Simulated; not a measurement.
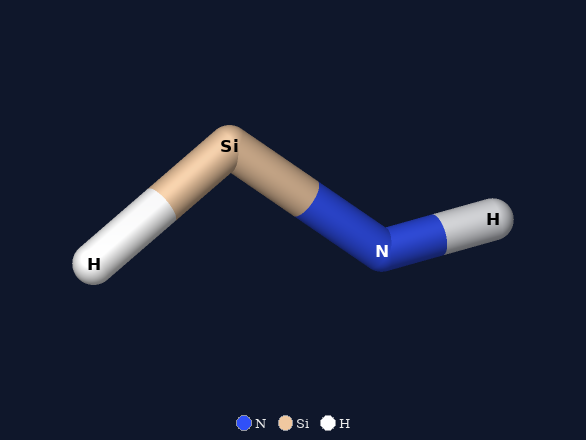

State: neutral, doublet. The geometry was computed by an optimisation with PBE0-D4/def2-TZVP. No frequency run is at hand to confirm it as a minimum. Properties computed with UHF-CCSD(T), frozen core/def2-TZVPP.

Computed properties:

The species is H2NSi (`[H]/N=[Si]/[H]`).
- ⟨S²⟩ of the determinant: 0.830
- T1 diagnostic: 0.044

Run time: a run of the CCSD(T)/def2-TZVPP calculation behind this (4 atoms in its input) needed 14 s (wall time) on 2 threads of Intel Xeon Platinum 8259CL. The host was shared, so the time is rough. The program was a development build.
